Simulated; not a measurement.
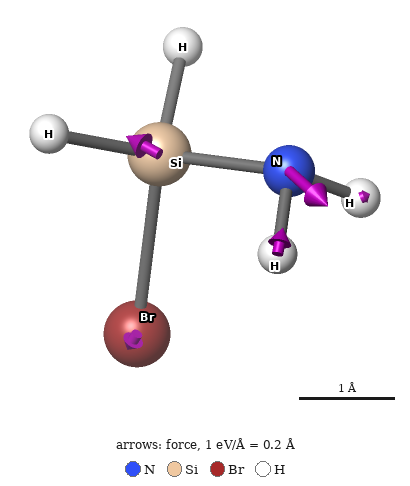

Starting geometry of SiNH$_{4}$Br with the computed forces as purple arrows. Style: ball-and-stick. Shown at a tilt.

The run was meant to prepare an end point of a later path (inversion) calculation, from a guessed geometry; whether the relaxed structure still is that end point isn't judged here.

The calculation used RKS PBE-D4/def2-SVP.

Input file:
```yaml
crystal:
  periodic: [false, false, false]
  atoms:
    - { symbol: "N", position_ang: [-0.9633, -0.4919, -0.2375] }
    - { symbol: Si, position_ang: [0.5037, -0.0662, 0.4011] }
    - { symbol: Br, position_ang: [1.2133, 1.644, -0.7932] }
    - { symbol: H, position_ang: [-0.8223, -0.6337, -1.2436] }
    - { symbol: H, position_ang: [-1.5987, 0.3731, -0.2184] }
    - { symbol: H, position_ang: [0.314, 0.3411, 1.8124] }
    - { symbol: H, position_ang: [1.4146, -1.2345, 0.2335] }
basis:
  gaussian: { orbitals: def2-SVP }
hamiltonian:
  xc: pbe
  dispersion: d4
relax:
  f_tol: 0.015
  max_steps: 40
```

Launched with:
```bash
dft run input.yaml --threads 1 --pin off --max-ram 2048MiB --backend cpu --events-out ev --progress --plain --runs-dir out
```

Question: What follows when this structure is relaxed?

Answer: It isn't relaxed: the largest force vector, on N1, is 3.71 eV/Å. The final displacements have little in common with the starting forces (cosine between the two patterns 0.29). Br3 moves most after the best rigid fit: 0.42 Å. By element the largest moves are Br 0.42 Å, H 0.30 Å, N 0.10 Å, Si 0.09 Å. Among the contacts that change: N1–Si2 1.656 → 1.730 Å, Si2–Br3 2.203 → 2.271 Å, N1–H5 1.073 → 1.024 Å, Si2–H6 1.481 → 1.497 Å. Bond angles that change, for instance: Si2–N1–H4 107.0° → 118.6°, Si2–N1–H5 108.1° → 118.7°, N1–Si2–Br3 106.0° → 116.2°. After 6 geometry steps the energy has fallen by 38.4 kJ/mol. Largest force component: 3.4 eV/Å at the start, 0.0091 eV/Å at the end.

Run time: the PBE-D4/def2-SVP relaxation behind this (7 atoms in its input) took 24 s on one thread of Intel Xeon at 2.7 GHz, with a peak memory of 0.13 GiB. The host was shared, and the program was a development build.
